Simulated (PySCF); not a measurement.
## Electronic structure of H₂Se (SeH2) in real space

Input file:

```
{"job": {"kind": "hnmr", "xc": "PBE0", "basis": {"default": "pcSseg-1", "Se": "x2c-TZVPall-2c"}, "rel": "so"}, "charge": 0, "multiplicity": 1}
Se     0.004767    -0.007758    -0.685014
H      1.047832    -0.016581     0.350040
H     -1.052599     0.024339     0.334974
```

Launched as:

```sh
OMP_NUM_THREADS=1 python heavy_run.py task.json out
```

Geometry: PBE0-D3(BJ)/def2-SVP.

Level of theory: PBE0/pcSseg-1 Se:x2c-TZVPall-2c, SCF density, gas phase, X2C (PySCF).

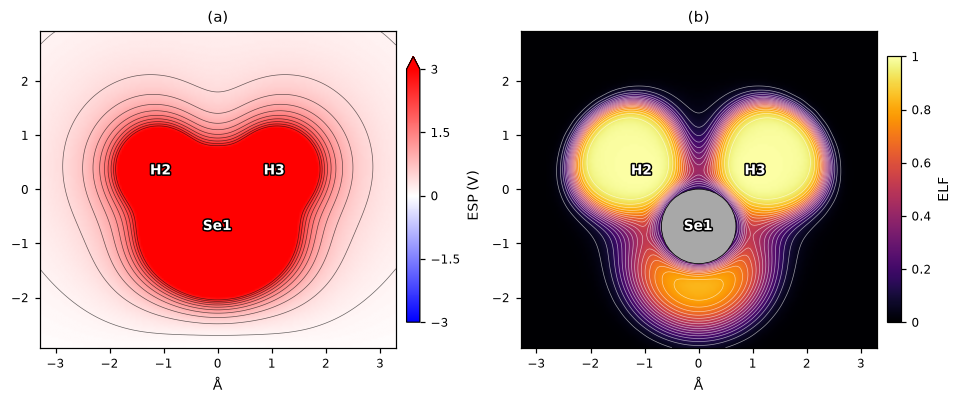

Figure 1. (a) molecular electrostatic potential; (b) ELF on the molecular plane. Grey discs cover the atomic cores in the ELF map.

> Describe what can be read from this map.

The section cuts through Se and H sites. Se–H (1.47 Å): the ELF climbs to about 1 towards the hydrogen, as it does in any bond to H. The ELF also peaks beside Se1, away from the bonds: lone-pair regions. The potential has no marked negative region in this plane.

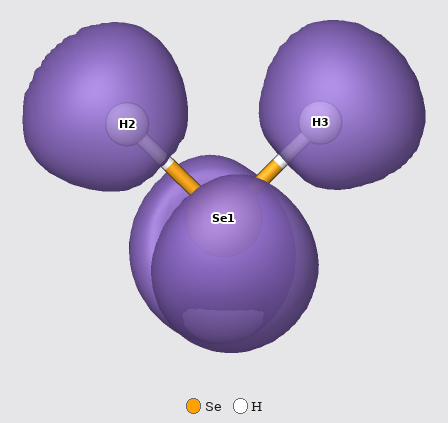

Figure 2. Isosurface of the electron localisation function at 0.8 (purple), seen across its widest extent. Only the valence region is drawn (cores and ρ < 0.01 e/Å³ removed).

> Where are the electrons localised?

At this value the surface marks out two regions around hydrogen nuclei and one region wrapped around Se (its valence shell).

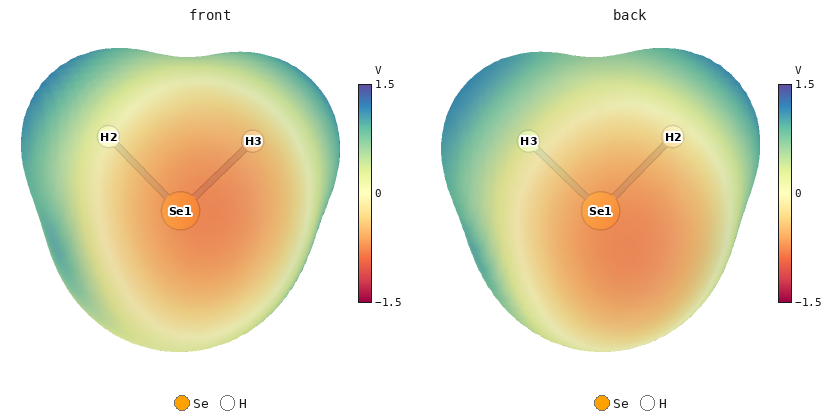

Figure 3. The molecular electrostatic potential painted on the density surface at 0.002 e/bohr³, seen from the front and from behind; red is negative and blue positive.

> Where is the surface potential most negative and most positive?

The most negative region (about −0.8 V) lies over Se1, the most positive (about +1.2 V) over H2 and H3.

> How polar is the molecule by this calculation?

Its dipole moment is 0.69 D.

Timing: the PBE0/pcSseg-1 Se:x2c-TZVPall-2c NMR shielding run behind this (3 atoms in its input) took 4.7 s of wall time on one thread of Intel Xeon 6975P-C, with a peak memory of 0.41 GiB. The host was shared with other jobs, which can slow a run.
